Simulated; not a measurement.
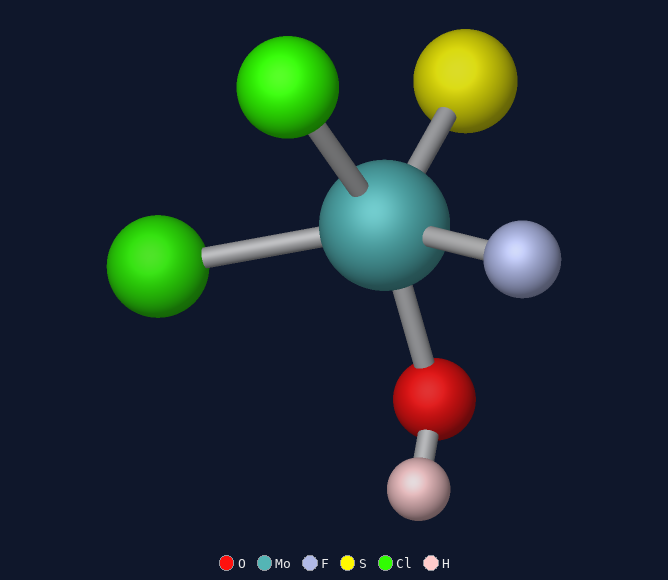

Starting geometry of the run.

The calculation was set up as follows.

```yaml
crystal:
  periodic: [false, false, false]
  atoms:
    - {symbol: O, position_ang: [0.812041, -0.167292, -1.363613]}
    - {symbol: Mo, position_ang: [-0.095280, -0.152320, 0.252725]}
    - {symbol: F, position_ang: [-1.618819, -0.543637, -0.739334]}
    - {symbol: S, position_ang: [0.515764, -1.887447, 1.185416]}
    - {symbol: Cl, position_ang: [1.357031, 1.458065, 0.975596]}
    - {symbol: Cl, position_ang: [-1.599974, 0.747355, 1.713525]}
    - {symbol: H, position_ang: [0.690437, 0.477378, -2.069914]}
basis:
  gaussian: {orbitals: def2-SVP}
hamiltonian: {xc: {name: revPBE}}
md: {timestep: 0.5 fs, n_steps: 20, ensemble: nvt_langevin, temperature: 1000, initial_velocities: maxwell_boltzmann, friction: 0.01, seed: 315}
```

Command:

```sh
dft run in.yaml --threads 4 --pin off --events-out ev --progress --plain --max-ram 11315MiB
```

Result (its end):

```
mean field -42500.68200437 eV, -1561.8712556636 hartree, gradient 1.8e-5 eV, S^2 0.000000; 1 other end points of the search recorded, 0 dependent functions left out
the calculation of the forces begins
reference -42500.68209334 eV, -1561.8712589333 hartree; 41, 41 occupied and 77, 77 virtual orbitals, 1247 factors
md step    20: t =    10.00 fs  T =   437.9 K  F+E_penalty+E_count = -42500.68200437 eV  E_kin = 0.396228 eV  (35 SCF iters)
Total energy: -42500.68209334 eV, -1561.8712589333 hartree
Atom 0 at     0.852215    -0.172442    -1.360385 Å, force     0.174978     0.809255    -1.204628 eV/Å
Atom 1 at    -0.099883    -0.161570     0.245184 Å, force    -0.039217     0.866952    -1.448062 eV/Å
Atom 2 at    -1.630601    -0.589620    -0.780636 Å, force     0.019654    -0.199225    -0.217529 eV/Å
Atom 3 at     0.502928    -1.813836     1.266544 Å, force     0.726249    -2.134012     0.983633 eV/Å
Atom 4 at     1.352539     1.459170     1.009337 Å, force     0.421591     0.431008     0.087514 eV/Å
Atom 5 at    -1.585161     0.708306     1.612727 Å, force    -1.557480     1.002547     1.432197 eV/Å
Atom 6 at     0.690316     0.602216    -1.973718 Å, force     0.254225    -0.776524     0.366876 eV/Å
Dipole moment:     0.134383     0.072880    -0.248988 e Å
```

The run converged.

The run behind this (7 atoms in its input) needed 40 s of wall time on 4 threads of Arm Neoverse V1. The host was shared with other jobs. The program was a development build.
